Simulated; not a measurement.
# AgCl(001) slab, 2 layers: a soft mode frozen in, part 2 of 3

Aim: this structure of AgCl(001) slab, 2 layers is to be tested for unstable modes, and one is followed downhill.

DFT LDA, scalar-relativistic, plane waves, PAW; PAW set soft_1.

So far, highest frequency on the path or at a solved wavevector (cm⁻¹): step 2 (response at finite wavevector) 212. Also lowest frequency on the path (cm⁻¹): step 2 -73.4.

### 6. Relaxing from the distorted cell

Starting from the lowest point found, all atoms and the cell are let go, so that strain and other modes of the same symmetry can join in.

The input, input.yaml:

```yaml
crystal:
  lattice:
    - [2.4765125079, 2.4765125079, 0.0]
    - [-4.9530250158, 4.9530250158, 0.0]
    - [0.0, 0.0, 31.138867113]
  atoms:
    - { symbol: Ag, position: [-0.0056546411, 0.0, 0.22859081] }
    - { symbol: Ag, position: [0.0056546411, 0.5, 0.22859081] }
    - { symbol: Ag, position: [0.5091161807, 0.25, 0.2780107932] }
    - { symbol: Ag, position: [0.4908838193, 0.75, 0.2780107932] }
    - { symbol: Cl, position: [0.4086319293, 0.25, 0.1943477876] }
    - { symbol: Cl, position: [0.5913680707, 0.75, 0.1943477876] }
    - { symbol: Cl, position: [-0.0566743531, 0.5, 0.3122538156] }
    - { symbol: Cl, position: [0.0566743531, 0.0, 0.3122538156] }
  periodic: [true, true, false]
kpoints:
  mp_grid: { grid: [6, 4, 1] }
hamiltonian:
  xc: lda
  pseudopotentials: { kind: paw, paw: { folder: soft_1 }, xc_functional: pbe }
scf:
  occupations: { method: fixed }
output:
  forces: true
  stress: true
  eigenvalues: true
  write_density: true
  write_potential: true
  elf: true
  volumetric_format: npy
relax:
  adjacent_minimum: "off"
  f_tol: 0.002
  max_steps: 120
  cell: { stress_2d_tol: 0.005 }
```

The run is started by

```sh
dft run input.yaml --threads 8 --pin off --max-ram 16384MiB --backend cpu --events-out ev --progress --plain --runs-dir out
```

Numbers of over 12 decimals in the logs are rounded to 6 here.

The log of the run:

```text
[...]
Crystal: 8 atoms, lattice volume = 763.913 Å³
Basis set: ecut = 420 eV, 14877 PW (Γ)
Bands: 63, of which v1, the nominal top of the filled ones, is band 52 counted from 1 (51 counted from 0)
Symmetry: 2 space group operations
[...]
k-points: 12 of 24 (time reversal used)
[...]
SCF iter   1: F=—  HF=-34012.549220 eV  |F-HF|=—  |Δ(HF+E_count)|=         —  Δρ=1.91e-2  dr2=4.78e0  ethr=3.10e-3  ⟨swp⟩=8.1  Hψ=3490  notcnv=0  defer=103
[...]
SCF iter  10: F=-34011.232854 eV  HF=-34011.232854 eV  |F-HF|=3.11e-9  |Δ(HF+E_count)|=   4.05e-8  Δρ=1.83e-6  dr2=2.93e-8  ethr=9.62e-11  ⟨swp⟩=42.8  Hψ=11359  notcnv=0
SCF 1 converged in 10 iterations: F = -34011.232854 eV  dr2 = 2.93e-8
[...]
relax step   1: F+E_penalty+E_count = -34011.23285433 eV  Δ(F+E_penalty+E_count) = +0.000e0 eV  max|allowed force component| = 1.270e-1 eV/Å  Δτ_max = 0.0000 Å  P = +0.770 N/m  Ω = 763.913 Å³  fix = [c, alpha, beta]  reactions: c +0.000 N/m; alpha +0.000 N/m/rad  (10 SCF iters, dr2 threshold 1.00e-7 eV, accepted)
Crystal: 8 atoms, lattice volume = 773.419 Å³
Basis set: ecut = 420 eV, 15089 PW (Γ)
[...]
iter 1 solved again at ethr=1.77e-6 eV; its pass at ethr=3.10e-3 eV (dr2=1.84e-3 eV) is discarded
[...]
SCF iter   6: F=-34011.248669 eV  HF=-34011.248669 eV  |F-HF|=1.23e-8  |Δ(HF+E_count)|=   4.36e-8  Δρ=2.88e-6  dr2=5.22e-8  ethr=5.38e-10  ⟨swp⟩=11.9  Hψ=7138  notcnv=0
SCF 2 converged in 6 iterations: F = -34011.248669 eV  dr2 = 5.22e-8
relax step   2: F+E_penalty+E_count = -34011.24866890 eV  Δ(F+E_penalty+E_count) = -1.581e-2 eV  max|allowed force component| = 7.565e-2 eV/Å  Δτ_max = 0.0283 Å  P = +0.047 N/m  Ω = 773.419 Å³  energy of the carried Pulay correction = -3.934e-4 eV  fix = [c, alpha, beta]  reactions: c +0.000 N/m; alpha +0.000 N/m/rad  (6 SCF iters, dr2 threshold 8.00e-7 eV, accepted)
Crystal: 8 atoms, lattice volume = 781.354 Å³
Basis set: ecut = 420 eV, 15225 PW (Γ)
[...]
SCF iter   8: F=-34011.263567 eV  HF=-34011.263567 eV  |F-HF|=1.53e-10  |Δ(HF+E_count)|=   1.91e-9  Δρ=2.90e-7  dr2=6.67e-10  ethr=1.25e-11  ⟨swp⟩=9.3  Hψ=5649  notcnv=0
SCF 3 converged in 8 iterations: F = -34011.263567 eV  dr2 = 6.67e-10
relax step   3: F+E_penalty+E_count = -34011.26356741 eV  Δ(F+E_penalty+E_count) = -1.490e-2 eV  max|allowed force component| = 8.061e-2 eV/Å  Δτ_max = 0.0535 Å  P = -0.231 N/m  Ω = 781.354 Å³  energy of the carried Pulay correction = -7.180e-4 eV  fix = [c, alpha, beta]  reactions: c +0.000 N/m; alpha +0.000 N/m/rad  (8 SCF iters, dr2 threshold 3.58e-7 eV, accepted)
[... from here on, the SCF cycles and remarks between the steps are left out ...]
relax step   4: F+E_penalty+E_count = -34011.31188352 eV  Δ(F+E_penalty+E_count) = -4.832e-2 eV  max|allowed force component| = 1.503e-1 eV/Å  Δτ_max = 0.1937 Å  P = -0.244 N/m  Ω = 803.105 Å³  energy of the carried Pulay correction = -1.591e-3 eV  fix = [c, alpha, beta]  reactions: c +0.000 N/m; alpha +0.000 N/m/rad  (9 SCF iters, dr2 threshold 4.06e-7 eV, accepted)
relax step   5: F+E_penalty+E_count = -34011.38161663 eV  Δ(F+E_penalty+E_count) = -6.973e-2 eV  max|allowed force component| = 1.913e-1 eV/Å  Δτ_max = 0.1926 Å  P = -0.047 N/m  Ω = 828.958 Å³  energy of the carried Pulay correction = -2.598e-3 eV  fix = [c, alpha, beta]  reactions: c +0.000 N/m; alpha +0.000 N/m/rad  (7 SCF iters, dr2 threshold 8.00e-7 eV, accepted)
relax step   6: F+E_penalty+E_count = -34011.46088106 eV  Δ(F+E_penalty+E_count) = -7.926e-2 eV  max|allowed force component| = 1.093e-1 eV/Å  Δτ_max = 0.1324 Å  P = +0.266 N/m  Ω = 839.749 Å³  energy of the carried Pulay correction = -3.008e-3 eV  fix = [c, alpha, beta]  reactions: c +0.000 N/m; alpha +0.000 N/m/rad  (7 SCF iters, dr2 threshold 8.00e-7 eV, accepted)
relax step   7: F+E_penalty+E_count = -34011.47206984 eV  Δ(F+E_penalty+E_count) = -1.119e-2 eV  max|allowed force component| = 2.465e-2 eV/Å  Δτ_max = 0.0391 Å  P = +0.027 N/m  Ω = 844.754 Å³  energy of the carried Pulay correction = -3.197e-3 eV  fix = [c, alpha, beta]  reactions: c +0.000 N/m; alpha +0.000 N/m/rad  (6 SCF iters, dr2 threshold 7.47e-7 eV, accepted)
relax step   8: F+E_penalty+E_count = -34011.47261290 eV  Δ(F+E_penalty+E_count) = -5.431e-4 eV  max|allowed force component| = 1.652e-2 eV/Å  Δτ_max = 0.0141 Å  P = -0.042 N/m  Ω = 845.970 Å³  energy of the carried Pulay correction = -3.243e-3 eV  fix = [c, alpha, beta]  reactions: c +0.000 N/m; alpha +0.000 N/m/rad  (6 SCF iters, dr2 threshold 3.80e-8 eV, accepted)
relax step   9: F+E_penalty+E_count = -34011.47274435 eV  Δ(F+E_penalty+E_count) = -1.315e-4 eV  max|allowed force component| = 7.408e-4 eV/Å  Δτ_max = 0.0050 Å  P = +0.006 N/m  Ω = 846.040 Å³  energy of the carried Pulay correction = -3.245e-3 eV  fix = [c, alpha, beta]  reactions: c +0.000 N/m; alpha +0.000 N/m/rad  (6 SCF iters, dr2 threshold 1.71e-8 eV, accepted)
relax step  10: F+E_penalty+E_count = -34011.47274082 eV  Δ(F+E_penalty+E_count) = +3.531e-6 eV  max|allowed force component| = 1.524e-4 eV/Å  Δτ_max = 0.0007 Å  P = +0.001 N/m  Ω = 846.219 Å³  energy of the carried Pulay correction = -3.252e-3 eV  fix = [c, alpha, beta]  reactions: c +0.000 N/m; alpha +0.000 N/m/rad  (7 SCF iters, dr2 threshold 4.32e-11 eV, accepted)
relax step  11: F+E_penalty+E_count = -34011.47274005 eV  Δ(F+E_penalty+E_count) = +7.685e-7 eV  max|allowed force component| = 3.316e-5 eV/Å  Δτ_max = 0.0001 Å  P = +0.000 N/m  Ω = 846.241 Å³  energy of the carried Pulay correction = -3.253e-3 eV  fix = [c, alpha, beta]  reactions: c +0.000 N/m; alpha +0.000 N/m/rad  (7 SCF iters, accepted)
relax step  12: F+E_penalty+E_count = -34011.47637723 eV  Δ(F+E_penalty+E_count) = -3.637e-3 eV  max|allowed force component| = 5.740e-4 eV/Å  Δτ_max = 0.0000 Å  P = +0.007 N/m  Ω = 846.241 Å³  fix = [c, alpha, beta]  reactions: c +0.000 N/m; alpha +0.000 N/m/rad  stress off target by 1.51e-2 N/m on what of the cell is left free  SCF on the basis re-selected at this cell (its energy is not comparable with the rows above)  (9 SCF iters)
relax step  13: F+E_penalty+E_count = -34011.47638126 eV  Δ(F+E_penalty+E_count) = -4.033e-6 eV  max|allowed force component| = 1.901e-4 eV/Å  Δτ_max = 0.0010 Å  P = +0.001 N/m  Ω = 846.546 Å³  energy of the carried Pulay correction = -1.151e-5 eV  fix = [c, alpha, beta]  reactions: c +0.000 N/m; alpha +0.000 N/m/rad  (6 SCF iters, dr2 threshold 3.04e-10 eV, accepted)
relax step  14: F+E_penalty+E_count = -34011.47637973 eV  Δ(F+E_penalty+E_count) = +1.531e-6 eV  max|allowed force component| = 1.228e-4 eV/Å  Δτ_max = 0.0005 Å  P = -0.002 N/m  Ω = 846.681 Å³  energy of the carried Pulay correction = -1.625e-5 eV  fix = [c, alpha, beta]  reactions: c +0.000 N/m; alpha +0.000 N/m/rad  (8 SCF iters, accepted)
[...]
SCF iter  10: F=-34011.476391 eV  HF=-34011.476391 eV  |F-HF|=1.46e-11  |Δ(HF+E_count)|=  1.09e-10  Δρ=1.16e-9  dr2=9.52e-15  ethr=1.00e-12  ⟨swp⟩=5.2  Hψ=2919  notcnv=0
SCF 15 converged in 10 iterations: F = -34011.476391 eV  dr2 = 9.52e-15
relax step  15: F+E_penalty+E_count = -34011.47639131 eV  Δ(F+E_penalty+E_count) = -1.158e-5 eV  max|allowed force component| = 1.245e-4 eV/Å  Δτ_max = 0.0000 Å  P = -0.002 N/m  Ω = 846.681 Å³  fix = [c, alpha, beta]  reactions: c +0.000 N/m; alpha +0.000 N/m/rad  stress off target by 2.06e-3 N/m on what of the cell is left free  SCF on the basis re-selected at this cell (its energy is not comparable with the rows above)  (10 SCF iters)
[...]
WARN: The output density's exchange-correlation potential varies sharply where the density is thin. Do not read a vacuum level from v_tot or v_xc, or from such a field of the output density. On a cell that repeats whose density bears no net charge and no dipole along the vacuum's axis use v_es (v_loc + v_h of the components); under efield.dipole_correction with no amplitude use v_es + v_field, which holds any externa [...]
SCF converged after 10 iterations
Free energy (F): -34011.476391 eV
[...]
Internal energy: -34011.476391 eV  (E = F + TS)
E sigma→0 (E₀):  -34011.476391 eV
Fermi energy:    -6.646210 eV
[...]
--- Forces (eV/Å), atoms counted from 1 ---
  atom   1  Ag    -0.00000563     0.00008569     0.00004261
  atom   2  Ag    -0.00008569     0.00000563     0.00004261
  atom   3  Ag     0.00001700    -0.00009791    -0.00000040
  atom   4  Ag     0.00009791    -0.00001700    -0.00000040
  atom   5  Cl     0.00007861    -0.00012145     0.00014583
  atom   6  Cl     0.00012145    -0.00007861     0.00014583
  atom   7  Cl    -0.00009208     0.00004235    -0.00010264
  atom   8  Cl    -0.00004235     0.00009208    -0.00010264
  max |Σ_I F_I| component: 1.71e-4 eV/Å
--- 2D stress c σ (N/m, compression-positive) ---
       -0.001792       0.000263       0.000000
        0.000263      -0.001792       0.000000
        0.000000       0.000000       0.000000
  P = ½ c Tr σ = -0.0018 N/m
--- Band table (eV; the first three rows and the last of 12) ---
  k-point 0: bands = [... 48 lower, -7.2460, -6.9911, -6.9744, -6.6462, -4.9782, -3.0655, -2.9514, -2.7059, ... 7 higher]
  k-point 1: bands = [... 48 lower, -7.3380, -7.1911, -6.9869, -6.7555, -4.6657, -3.5462, -2.4802, -1.9897, ... 7 higher]
  k-point 2: bands = [... 48 lower, -7.3937, -7.3937, -6.8851, -6.8851, -4.0869, -4.0869, -1.5644, -1.5644, ... 7 higher]
  k-point 11: bands = [... 48 lower, -7.4314, -7.4314, -6.8198, -6.8198, -2.7994, -2.7994, -2.6056, -2.6056, ... 7 higher]
  ° read free of the cell's end (the report's vacuum.weakly_bound_levels)
--- Relaxed structure (13 steps of the walk, 13 accepted, 2 SCFs on fresh bases) ---
  F+E_penalty+E_count = -34011.47639131 eV   max|allowed force component| = 1.245e-4 eV/Å   (the final SCF, on the basis selected at the relaxed cell)
  cell:  # Å, volume = 846.6809 Å³
    - [2.683666, 2.683666, 0.0]
    - [-5.065923, 5.065923, 0.0]
    - [0.0, 0.0, 31.138867113]
  atoms:
    - { symbol: Ag, position: [-0.106210, -0.023468, 0.229083] }
    - { symbol: Ag, position: [0.106210, 0.476532, 0.229083] }
    - { symbol: Ag, position: [0.606226, 0.273466, 0.277516] }
    - { symbol: Ag, position: [0.393774, 0.773466, 0.277516] }
    - { symbol: Cl, position: [0.360678, 0.188628, 0.199179] }
    - { symbol: Cl, position: [0.639322, 0.688628, 0.199179] }
    - { symbol: Cl, position: [-0.139332, 0.561374, 0.307424] }
    - { symbol: Cl, position: [0.139332, 0.061374, 0.307424] }
```

Elapsed: 2.5 min, on 8 threads of Arm Neoverse V1, shared host; peak memory 2.3 GiB.

Step by step:

| step | energy less that of the first step (eV) | largest force component (eV/Å) | volume (Å³) |
| --- | --- | --- | --- |
| 1 | 0.0000 | 0.1270 | 763.91 |
| 2 | -0.0158 | 0.0757 | 773.42 |
| 3 | -0.0307 | 0.0806 | 781.35 |
| 4 | -0.0790 | 0.1503 | 803.11 |
| 5 | -0.1488 | 0.1913 | 828.96 |
| 6 | -0.2280 | 0.1093 | 839.75 |
| 7 | -0.2392 | 0.0247 | 844.75 |
| 8 | -0.2398 | 0.0165 | 845.97 |
| 9 | -0.2399 | 0.0007 | 846.04 |
| 10 | -0.2399 | 0.0002 | 846.22 |
| 11 | -0.2399 | 0.0000 | 846.24 |
| 12* | -0.2435 | 0.0006 | 846.24 |
| 13 | -0.2435 | 0.0002 | 846.55 |
| 14 | -0.2435 | 0.0001 | 846.68 |
| 15* | -0.2435 | 0.0001 | 846.68 |

Relaxation steps marked * repeat the geometry before them on a plane-wave basis chosen anew for their cell, so energy and pressure can jump there.

The run keeps the 2 symmetry operations that it works with, so distortions that break them were not tested.

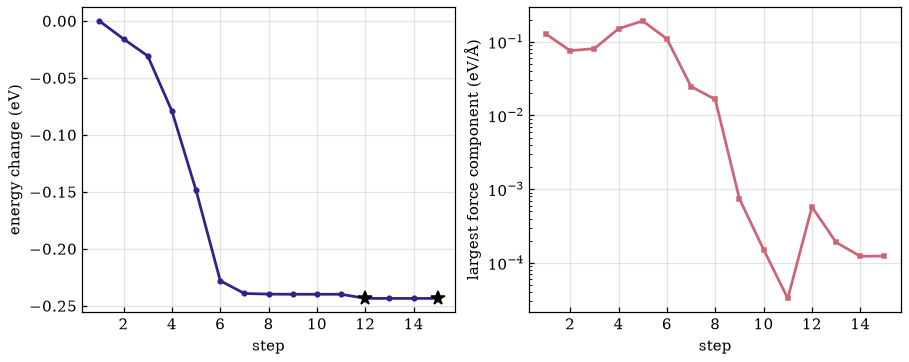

Energy and largest force along the relaxation. Stars mark steps on a basis chosen anew.

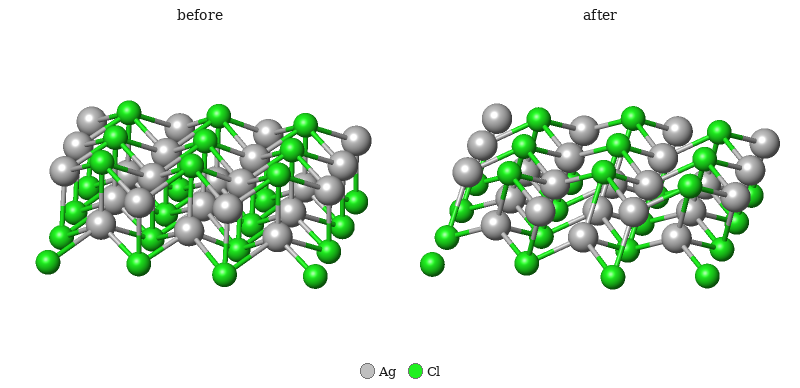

The structure before and after the relaxation, drawn at the same scale. Bonds to atoms that aren't drawn are left out.

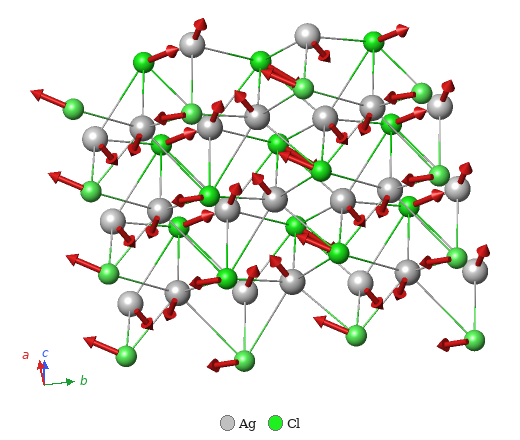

Displacements in the relaxation, exaggerated, measured against the changing cell; the longest in the cell stands for 0.56 Å. 2×1×1 cells are drawn. Some periodic images of atoms are drawn too.

| cell as run | before | after | change |
| --- | --- | --- | --- |
| a (Å) | 3.502 | 3.795 | +8.4 % |
| b (Å) | 7.005 | 7.164 | +2.3 % |

The atoms that moved most (Å, along periodic axes as changes of fractional coordinates times the final cell, across vacuum about the mean position):

| atom | dx | dy | dz | length |
| --- | --- | --- | --- | --- |
| Cl8 | -0.089 | 0.533 | -0.150 | 0.561 |
| Cl7 | -0.533 | 0.089 | -0.150 | 0.561 |
| Cl6 | 0.440 | -0.182 | 0.150 | 0.499 |
| Cl5 | 0.182 | -0.440 | 0.150 | 0.499 |
| Ag1 | -0.151 | -0.389 | 0.015 | 0.417 |
| Ag2 | 0.389 | 0.151 | 0.015 | 0.417 |
| Ag4 | -0.379 | -0.142 | -0.015 | 0.405 |
| Ag3 | 0.142 | 0.379 | -0.015 | 0.405 |

The relaxed structure:

```cif
data_structure
_symmetry_space_group_name_H-M 'P 1'
_symmetry_Int_Tables_number 1
_cell_length_a 3.7953
_cell_length_b 7.1643
_cell_length_c 31.1389
_cell_angle_alpha 90.000
_cell_angle_beta 90.000
_cell_angle_gamma 90.000
_cell_volume 846.68
loop_
_atom_site_label
_atom_site_type_symbol
_atom_site_fract_x
_atom_site_fract_y
_atom_site_fract_z
_atom_site_occupancy
Ag1 Ag 0.89379 0.97653 0.22908 1
Ag2 Ag 0.10621 0.47653 0.22908 1
Ag3 Ag 0.60623 0.27347 0.27752 1
Ag4 Ag 0.39377 0.77347 0.27752 1
Cl5 Cl 0.36068 0.18863 0.19918 1
Cl6 Cl 0.63932 0.68863 0.19918 1
Cl7 Cl 0.86067 0.56137 0.30742 1
Cl8 Cl 0.13933 0.06137 0.30742 1
```

This step gave:

```yaml
gap_on_the_k_mesh: 1.668 eV
area_per_atom: 3.399 Å²
```

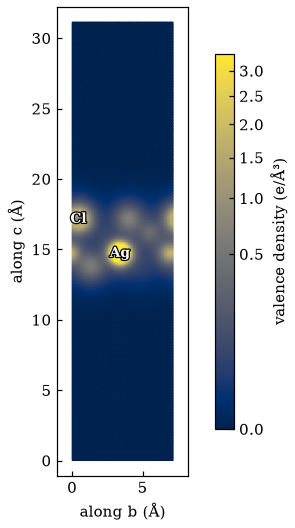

Valence density in the bc plane at fractional x = 0.106, with atoms of Ag and Cl within 0.2 Å of it. It is the smooth field of the valence electrons, not physical close to the nuclei. The colour scale is stretched toward low values.

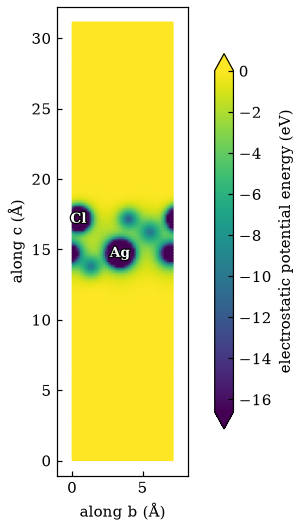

Electrostatic potential energy in the bc plane at fractional x = 0.106, with atoms of Ag and Cl within 0.2 Å of it. With pseudopotentials it is smooth inside the atoms' cores, unlike the true potential.

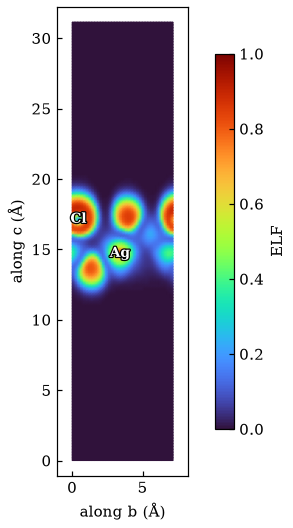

ELF in the bc plane at fractional x = 0.106, with atoms of Ag and Cl within 0.2 Å of it. It is the smooth field of the valence electrons, not physical close to the nuclei.

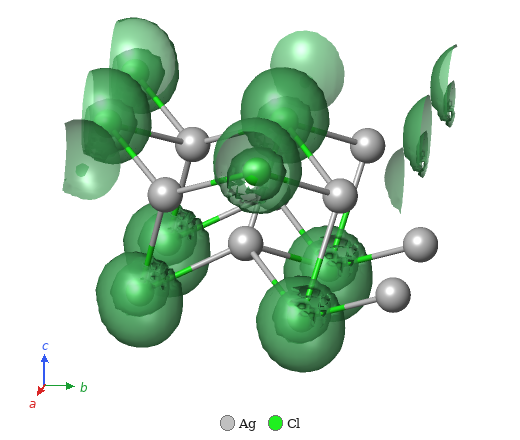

Surface of ELF = 0.82. 2×1×1 cells are drawn.

The distorted start has space group Pc; the relaxation ends in P2_1/c.

### 7. The new phase in its own primitive cell

The relaxed structure is symmetrised, reduced to its primitive cell and relaxed tightly, as its phonons need.

The input, input.yaml:

```yaml
crystal:
  lattice:
    - [2.6836655097, 2.6836655097, 0.0]
    - [-5.0659226745, 5.0659226745, 0.0]
    - [0.0, 0.0, 31.138867113]
  atoms:
    - { symbol: Ag, position: [-0.106210286, -0.0234683296, 0.2290833331] }
    - { symbol: Ag, position: [0.106210286, 0.4765316704, 0.2290833331] }
    - { symbol: Ag, position: [0.6062262879, 0.2734663843, 0.2775163883] }
    - { symbol: Ag, position: [0.3937737121, 0.7734663843, 0.2775163883] }
    - { symbol: Cl, position: [0.360677902, 0.1886280037, 0.1991790018] }
    - { symbol: Cl, position: [0.639322098, 0.6886280037, 0.1991790018] }
    - { symbol: Cl, position: [-0.1393320822, 0.5613739416, 0.3074244832] }
    - { symbol: Cl, position: [0.1393320822, 0.0613739416, 0.3074244832] }
  periodic: [true, true, false]
kpoints:
  mp_grid: { grid: [6, 4, 1] }
hamiltonian:
  xc: lda
  pseudopotentials: { kind: paw, paw: { folder: soft_1 }, xc_functional: pbe }
scf:
  occupations: { method: fixed }
output:
  forces: true
  stress: true
  eigenvalues: true
relax:
  adjacent_minimum: "off"
  f_tol: 0.001
  max_steps: 60
  cell: { stress_2d_tol: 0.002 }
```

The log of the run:

```text
[...]
atoms:
    - { symbol: Ag, position: [-0.106215, -0.023469, 0.229085] }
    - { symbol: Ag, position: [0.106215, 0.476531, 0.229085] }
    - { symbol: Ag, position: [0.606215, 0.273469, 0.277517] }
    - { symbol: Ag, position: [0.393785, 0.773469, 0.277517] }
    - { symbol: Cl, position: [0.360677, 0.188623, 0.199178] }
    - { symbol: Cl, position: [0.639323, 0.688623, 0.199178] }
    - { symbol: Cl, position: [-0.139323, 0.561377, 0.307424] }
    - { symbol: Cl, position: [0.139323, 0.061377, 0.307424] }
[key lines of the parts left out:]
SCF converged after 12 iterations
Free energy (F): -34011.476391 eV
Fermi energy:    -6.646152 eV
P = ½ c Tr σ = -0.0004 N/m
```

Elapsed: 28 s, on 8 threads; peak memory 2.4 GiB; 3.6 min of CPU time.

Little changed from the start: no atom moved by 0.005 Å and no cell edge by 0.1 %.

Numbers from this step:

* direct gap on mesh: 1.668 eV

The largest force component left is 0.066 meV/Å, within the tolerances set.

(Part 2 of 3 ends here.)

[Logs are printed without paths, hosts, clocks, repeated set-up lines and the standing remarks that a program may print on its own settings, such as how far it seeks lower states.]

[Hosts, paths, dates, database ids (printed as entryN), source tags and the programs' standing remarks are cut or masked in the printed files.]
